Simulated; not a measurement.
## Electronic structure of C15H15Br3MoN3 (mer-MoBr3(py)3) (charge +1, triplet) in real space

Input file:

```
crystal:
  periodic: [false, false, false]
  atoms:
    - {symbol: Mo, position_ang: [1.140611, -0.004547, 0.003356]}
    - {symbol: Br, position_ang: [0.812736, -0.030730, 2.464905]}
    - {symbol: Br, position_ang: [0.826818, 0.024667, -2.460013]}
    - {symbol: Br, position_ang: [3.575898, -0.014650, 0.010191]}
    - {symbol: N, position_ang: [-1.147317, 0.004570, -0.003055]}
    - {symbol: C, position_ang: [-1.833057, 0.923608, -0.715875]}
    - {symbol: C, position_ang: [-3.223632, 0.967487, -0.736446]}
    - {symbol: C, position_ang: [-3.942718, 0.015695, -0.010723]}
    - {symbol: C, position_ang: [-3.235222, -0.941772, 0.718914]}
    - {symbol: C, position_ang: [-1.844249, -0.908971, 0.705966]}
    - {symbol: H, position_ang: [-1.240240, 1.632894, -1.298116]}
    - {symbol: H, position_ang: [-3.726937, 1.737359, -1.325442]}
    - {symbol: H, position_ang: [-5.036146, 0.020051, -0.013714]}
    - {symbol: H, position_ang: [-3.747871, -1.707581, 1.305143]}
    - {symbol: H, position_ang: [-1.260309, -1.622944, 1.291430]}
    - {symbol: N, position_ang: [1.109960, 2.203894, 0.002428]}
    - {symbol: C, position_ang: [0.306511, 2.903305, 0.835994]}
    - {symbol: C, position_ang: [0.267585, 4.293551, 0.843823]}
    - {symbol: C, position_ang: [1.091530, 5.000618, -0.034195]}
    - {symbol: C, position_ang: [1.923253, 4.280973, -0.894133]}
    - {symbol: C, position_ang: [1.904200, 2.890896, -0.850964]}
    - {symbol: H, position_ang: [-0.309762, 2.319288, 1.523214]}
    - {symbol: H, position_ang: [-0.398581, 4.806668, 1.540903]}
    - {symbol: H, position_ang: [1.087465, 6.093968, -0.046198]}
    - {symbol: H, position_ang: [2.589030, 4.783727, -1.598956]}
    - {symbol: H, position_ang: [2.539447, 2.297952, -1.511709]}
    - {symbol: N, position_ang: [1.091909, -2.212659, 0.003937]}
    - {symbol: C, position_ang: [0.288019, -2.905441, -0.834724]}
    - {symbol: C, position_ang: [0.238174, -4.295333, -0.843305]}
    - {symbol: C, position_ang: [1.051111, -5.009164, 0.039484]}
    - {symbol: C, position_ang: [1.883211, -4.296380, 0.904758]}
    - {symbol: C, position_ang: [1.875433, -2.906182, 0.861953]}
    - {symbol: H, position_ang: [-0.319429, -2.316359, -1.525468]}
    - {symbol: H, position_ang: [-0.427724, -4.802940, -1.544661]}
    - {symbol: H, position_ang: [1.038355, -6.102452, 0.051046]}
    - {symbol: H, position_ang: [2.540655, -4.804601, 1.613471]}
    - {symbol: H, position_ang: [2.511280, -2.318483, 1.526793]}
basis:
  gaussian: {orbitals: def2-TZVP, fitting: {mean_field: def2-universal-jkfit}, initial_orbitals: start.molden}
total_charge: 1
magnetization: {spin_polarized: true, initial_magnetization: 2}
hamiltonian: {xc: pbe0, dispersion: d4}
scf: {omitted_lower_state_checks: [starts]}
output: {orbitals: {seedname: orbitals}}
```

Launched as:

```sh
dft run in.yaml --threads 2 --pin off --events-out ev --progress --plain --max-ram 32768MiB --backend cuda --devices 0, --max-vram 18GiB
```

Geometry: r2SCAN-D4/def2-SVP; core potentials replace the inner electrons of Mo.

All numbers below come from UKS PBE0-D4/def2-TZVP.

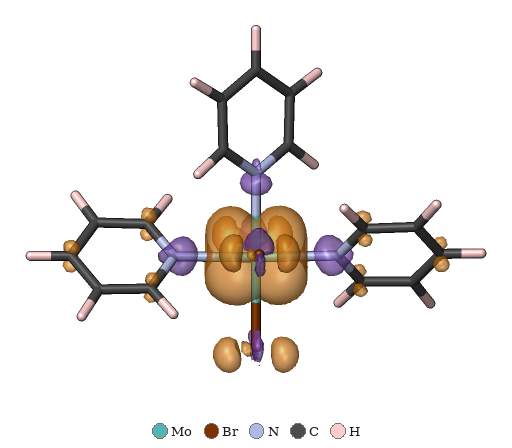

Figure 1. Isosurfaces of the spin density at +0.02 (orange) and −0.02 e/Å³ (purple), seen across its widest extent.

Q: Which atoms carry the spin?

A: The unpaired spin (2 electrons) lies mostly on Mo1 (about 1.7), in electrons by Hirshfeld's partition.

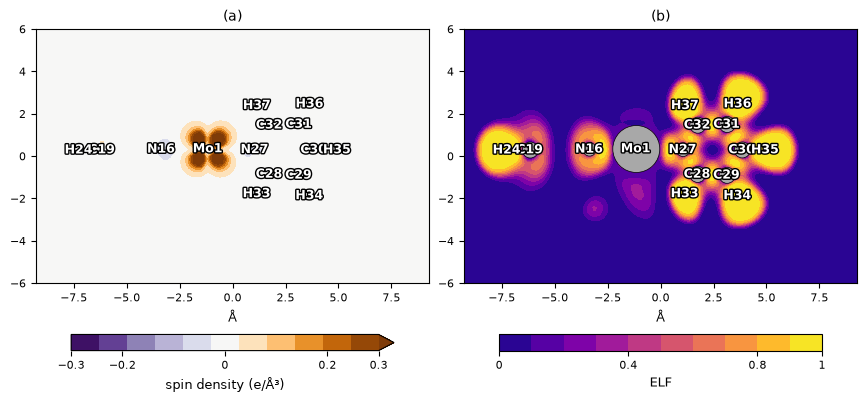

Figure 2. (a) spin density; (b) electron localisation function on the plane of atoms N27, C32 and C31. Grey discs cover the atomic cores in the ELF map.

Q: Describe what can be read from this map.

A: Atoms in the plane: Mo, N, C and H. C–N (1.35 Å): the ELF peaks at about 0.90 between the atoms (a covalent bond). C–C (1.39 Å): the ELF peaks at about 0.95 between the atoms, as expected for localised, covalent bonding. Mo–N (2.21 Å): the ELF peaks at about 0.95 in the valence shell of N, 0.7 Å from its nucleus, and is about 0.25 at the midpoint. C–H (1.09 Å): the ELF climbs to about 1 towards the hydrogen, as it does in any bond to H (an ordinary covalent bond to hydrogen).

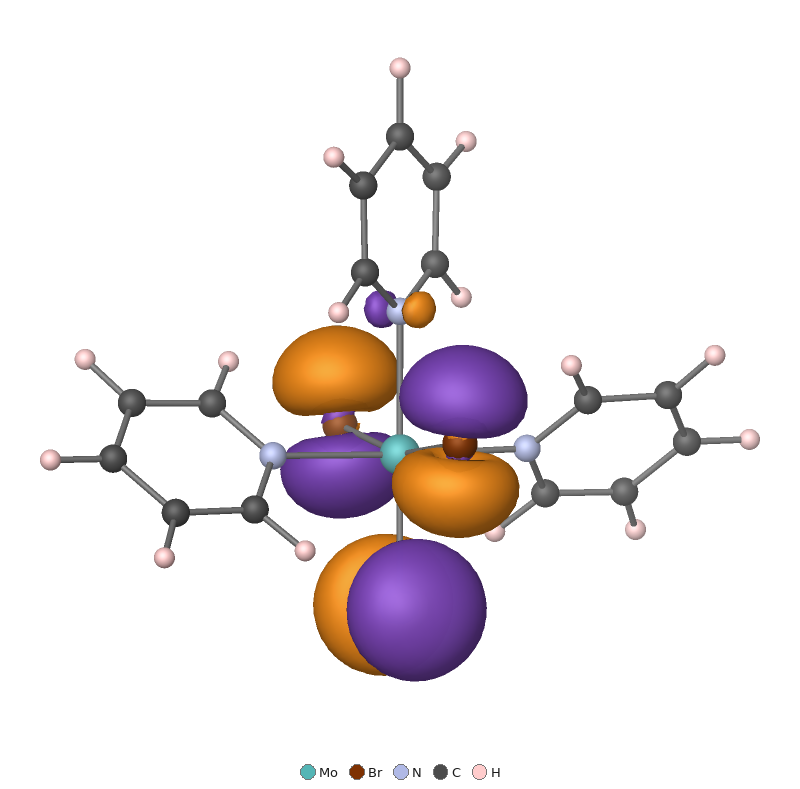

Figure 3. The HOMO (β) at ±0.1 Å⁻³ᐟ² (orange and purple are the two phases), seen at an oblique angle.

Q: What is the character of this orbital?

A: Its weight (Hirshfeld) is mainly on Br4 (about 40 %), Br2 (about 25 %) and Br3 (about 25 %); largely a combination of lone pairs on Br4, Br2 and Br3. Its energy is −10.70 eV.

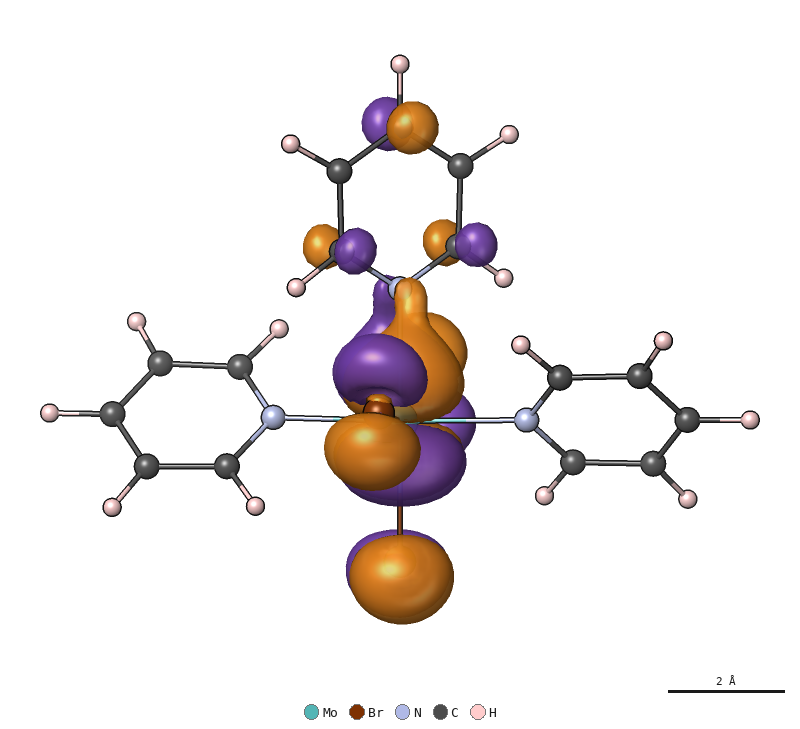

Figure 4. The LUMO (β) at ±0.08 Å⁻³ᐟ² (orange and purple are the two phases), seen across its widest extent.

Q: Describe this orbital and give its energy.

A: Its weight (Hirshfeld) is mainly on Mo1 (about 60 %), Br4 (about 10 %), Br2 (about 10 %) and Br3 (about 10 %). Its energy is −6.41 eV.

Time and hardware: the PBE0-D4/def2-TZVP single point behind this (37 atoms in its input) needed 27 s on one NVIDIA H100 GPU, with 2 threads of AMD EPYC 7R13. The host and GPU were shared with other jobs. The program was a development build.
